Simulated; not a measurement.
# BClFH3SSi: molecular dynamics, part 2 of 2

The plan is to follow the molecule's vibrations and see whether its bonds hold. The start is relaxed first. Runs: 250 steps of 0.5 fs under a Nosé-Hoover thermostat at 300 K; 250 steps of 1 fs under a Langevin thermostat at 1000 K. SMILES of the start: FB(Cl)S[SiH3].

RKS B3LYP-D4/STO-3G. The steps go on from the part before.

### 10 The output, continued: dynamics from the start

Output, continued, cut to the lines that bear on the results:

```text
md step   171: t =   171.00 fs  T =   682.7 K  F+E_penalty+E_count = -34286.47334264 eV  E_kin = 0.706002 eV  (18 SCF iters, 5 dispersion substeps)
[...]
md step   191: t =   191.00 fs  T =   836.4 K  F+E_penalty+E_count = -34286.59396876 eV  E_kin = 0.864934 eV  (18 SCF iters, 5 dispersion substeps)
[...]
md step   211: t =   211.00 fs  T =   571.5 K  F+E_penalty+E_count = -34286.70273189 eV  E_kin = 0.590963 eV  (19 SCF iters, 5 dispersion substeps)
[...]
md step   231: t =   231.00 fs  T =   616.7 K  F+E_penalty+E_count = -34286.58686474 eV  E_kin = 0.637757 eV  (19 SCF iters, 5 dispersion substeps)
[...]
md step   249: t =   249.00 fs  T =   803.9 K  F+E_penalty+E_count = -34286.64075376 eV  E_kin = 0.831279 eV  (18 SCF iters, 5 dispersion substeps)
[...]
md step   250: t =   250.00 fs  T =   876.6 K  F+E_penalty+E_count = -34286.63428349 eV  E_kin = 0.906497 eV  (19 SCF iters, 5 dispersion substeps)
Total energy: -34286.63445856 eV, -1260.0105760365 hartree
Atom 0 at     2.576977    -1.092064     0.970655 Å, force     1.035559     0.036591     0.110906 eV/Å
Atom 1 at     1.297623    -0.893973     1.038453 Å, force    -1.814588     0.909005    -1.585699 eV/Å
Atom 2 at     0.294972    -1.898767     2.127183 Å, force    -0.370979    -0.732333     1.094531 eV/Å
Atom 3 at     0.426704     0.197471    -0.121133 Å, force    -0.640957     0.031008     0.675785 eV/Å
Atom 4 at    -1.771618     0.090875     0.321497 Å, force     0.852545    -1.381273     0.063055 eV/Å
Atom 5 at    -2.296160     0.531868     1.578634 Å, force     0.481060     0.691021     0.436742 eV/Å
Atom 6 at    -2.264346    -1.293387     0.358346 Å, force     0.406636     0.434666    -0.606557 eV/Å
Atom 7 at    -2.403701     0.857437    -0.719676 Å, force     0.050725     0.011315    -0.188763 eV/Å
Dipole moment:    -0.018643     0.281193    -0.215370 e Å
Checks for a lower state left out: stability, starts, cluster_reference, orbital_swaps, neighbouring_geometries, increment
```

It took 5.2 min on 1 thread of Arm Neoverse V2, shared host; peak memory 0.09 GiB.

### 11 What the atoms did

One step in 13; energies are changes from step 0:

```tsv
time (fs)	T (K)	potential energy change (meV/atom)
0.0	875	0.0
13.0	773	39.5
26.0	663	41.9
39.0	411	79.0
52.0	560	58.0
65.0	662	58.1
78.0	872	42.3
91.0	774	46.6
104.0	603	52.3
117.0	467	48.1
130.0	604	35.7
143.0	597	49.9
156.0	595	75.9
169.0	743	67.8
182.0	808	62.3
195.0	770	48.5
208.0	560	50.9
221.0	512	52.5
234.0	559	71.2
247.0	690	57.4
250.0	877	50.8
```

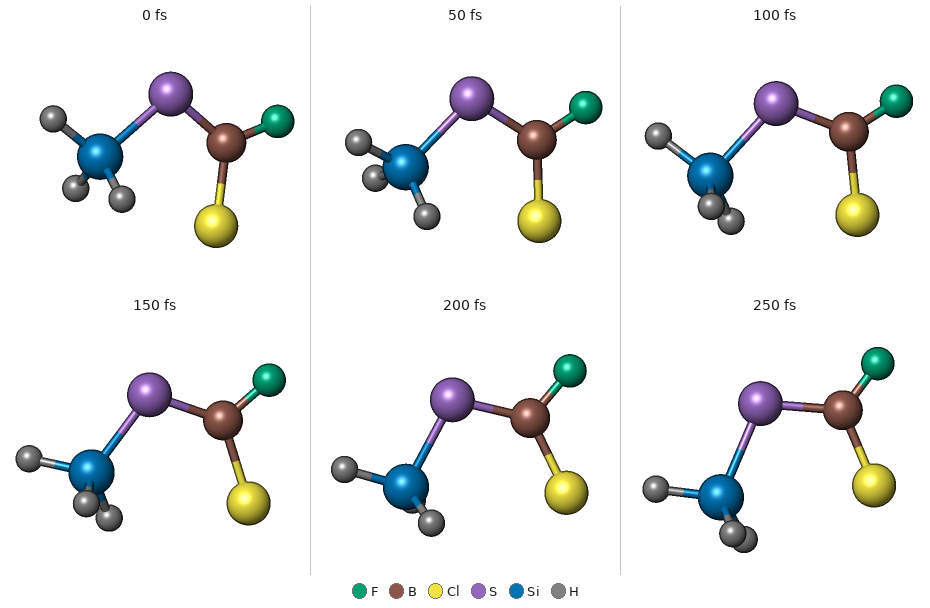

Six frames of the run, seen from a chosen angle. Sticks join atoms within a bonding distance in each frame.

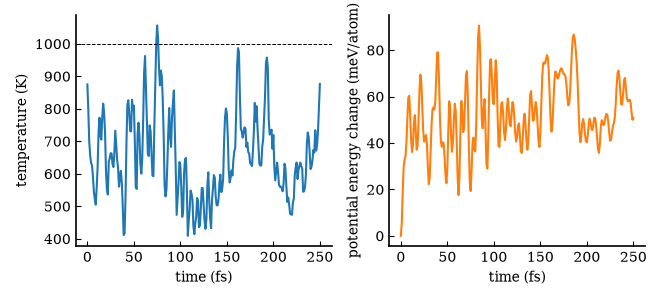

Traces against time; each panel has its own scale. The dashed line is the set temperature.

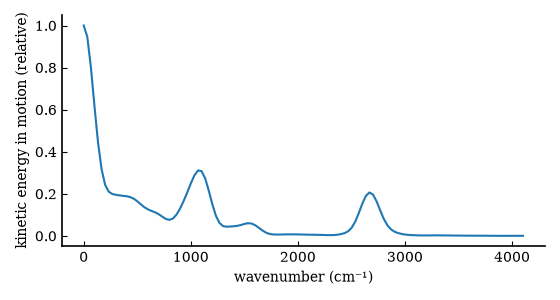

Power spectrum of the mass-weighted velocities; a run of 250 fs resolves no finer than about 270 cm⁻¹.

### 12 Frames from the trajectory

Positions (Å) and forces (eV/Å):

```xyz
8
time_fs=31.0 T=686 dE=0.2002
F     2.291   -1.929    0.618   -0.784    0.295   -0.237
B     1.177   -1.234    0.395   -0.043   -1.344    1.168
Cl   -0.409   -2.034    1.085    0.988    0.487   -0.596
S     1.230    0.355   -0.324   -0.792    0.569   -0.134
Si   -0.877    0.941   -0.414   -0.378    0.107   -0.129
H    -1.759    0.677    0.765    0.972    0.249   -0.771
H    -1.467    0.310   -1.596    0.176    0.073    0.418
H    -0.782    2.372   -0.713   -0.140   -0.436    0.282
8
time_fs=62.0 T=963 dE=0.1406
F     2.302   -1.769    0.740    1.091   -0.490    0.245
B     1.167   -1.165    0.575   -1.342   -0.427    0.227
Cl   -0.307   -2.082    1.244    0.190    0.224   -0.170
S     1.069    0.371   -0.244   -0.086    0.962   -0.845
Si   -1.052    0.777   -0.449   -0.009   -0.783   -0.120
H    -1.521    0.659    0.897   -0.486    0.328    0.284
H    -1.754   -0.219   -1.264    0.413    0.322    0.179
H    -1.263    2.090   -1.034    0.228   -0.135    0.200
8
time_fs=94.0 T=739 dE=0.3449
F     2.347   -1.712    0.894   -0.150    0.866   -0.272
B     1.192   -1.093    0.718   -0.856   -0.596    0.078
Cl   -0.238   -2.059    1.435    0.221    0.215   -0.029
S     0.877    0.428   -0.170    1.006   -0.366    0.485
Si   -1.238    0.587   -0.468   -1.363   -1.359    1.370
H    -2.035    1.282    0.594    0.984   -0.252   -0.801
H    -1.869   -0.780   -0.532    0.643    1.296   -0.408
H    -1.210    1.326   -1.689   -0.484    0.196   -0.423
8
time_fs=125.0 T=502 dE=0.3425
F     2.387   -1.329    0.994    0.307   -0.507    0.660
B     1.118   -1.014    0.869    0.551    0.530   -1.007
Cl   -0.172   -2.052    1.514   -0.668   -0.879    0.783
S     0.791    0.376   -0.152   -0.576    0.901   -0.368
Si   -1.351    0.502   -0.434    0.308   -0.591   -1.884
H    -2.040    1.341    0.431   -0.315    1.341    1.169
H    -2.106   -0.717   -0.305    0.336   -0.400   -0.262
H    -1.486    1.050   -1.809    0.057   -0.396    0.908
8
time_fs=156.0 T=595 dE=0.6072
F     2.373   -1.164    1.032   -2.264    0.148   -0.606
B     1.045   -0.962    0.773    2.197    0.452    0.856
Cl   -0.069   -2.109    1.729    0.231    0.669   -0.806
S     0.659    0.533   -0.199    0.355   -1.294    0.295
Si   -1.448    0.425   -0.397   -3.001   -0.358    2.088
H    -2.132    1.065    0.749    0.912    0.070   -0.387
H    -2.137   -0.876   -0.238    1.033    0.294   -0.716
H    -2.050    1.145   -1.479    0.537    0.019   -0.724
8
time_fs=188.0 T=682 dE=0.6425
F     2.323   -1.070    0.980    3.658   -0.231    0.113
B     1.083   -0.834    0.917   -2.422    1.164   -1.295
Cl    0.137   -2.014    1.912   -1.084   -0.020    0.220
S     0.530    0.487   -0.225    0.183   -0.827    1.388
Si   -1.579    0.234   -0.216   -0.778   -0.672   -0.773
H    -2.484    0.299    0.861    0.102    0.971    1.544
H    -1.950   -1.111   -0.533    0.414   -0.403   -0.918
H    -2.038    1.182   -1.190   -0.074    0.019   -0.279
8
time_fs=219.0 T=475 dE=0.3931
F     2.576   -1.018    0.944   -2.728    0.146   -0.028
B     1.213   -0.891    0.906    1.331   -0.186    0.373
Cl    0.184   -1.919    2.064    0.572    0.199   -0.391
S     0.430    0.300   -0.165    1.050    0.105   -0.390
Si   -1.685    0.182   -0.024   -1.965   -0.534    1.920
H    -2.215    0.250    1.363    0.786    0.456   -0.671
H    -2.322   -1.091   -0.358    0.575    0.302   -0.751
H    -2.251    1.325   -0.740    0.376   -0.487   -0.062
8
time_fs=250.0 T=877 dE=0.4064
F     2.577   -1.092    0.971    1.036    0.037    0.111
B     1.298   -0.894    1.038   -1.815    0.909   -1.586
Cl    0.295   -1.899    2.127   -0.371   -0.732    1.095
S     0.427    0.198   -0.121   -0.641    0.031    0.676
Si   -1.772    0.091    0.322    0.853   -1.381    0.063
H    -2.296    0.532    1.579    0.481    0.691    0.437
H    -2.264   -1.293    0.358    0.407    0.435   -0.607
H    -2.404    0.857   -0.720    0.051    0.011   -0.189
```

Reading of run 2. Against a set 1000 K the second half averages 648 K with a spread of 116 K; 56 meV/atom has gone into potential energy, and a thermostat that acts over some 200 fs has not made it up in 250 fs. No bond forms or breaks.

### 13 Results

This closing draws on all 2 parts.

| quantity | value |
| --- | --- |
| relaxation of the start | 13 moves, 1.350 eV lower |
| run 1: length | 250 steps of 0.5 fs |
| run 1: temperature, first and last step | 300 and 150 K |
| run 1: temperature, second half | mean 162 K, from 55 to 229 K |
| run 1: potential energy, second half | +14 meV/atom from this run's first step |
| run 1: largest change of the conserved energy | 0.08 meV/atom |
| run 1: bonds formed or broken | 0 |
| run 2: length | 250 steps of 1 fs |
| run 2: temperature, first and last step | 875 and 877 K |
| run 2: temperature, second half | mean 648 K, from 431 to 987 K |
| run 2: potential energy, second half | +56 meV/atom from this run's first step |
| run 2: bonds formed or broken | 0 |

Mean temperatures of the second halves: 162 K, 648 K. No bond formed or broke in any run. Averages from a run of 250 fs with 8 atoms are rough. The nuclei move classically, without zero-point motion, which matters most for hydrogen. The basis is very small, so the numbers are rough.
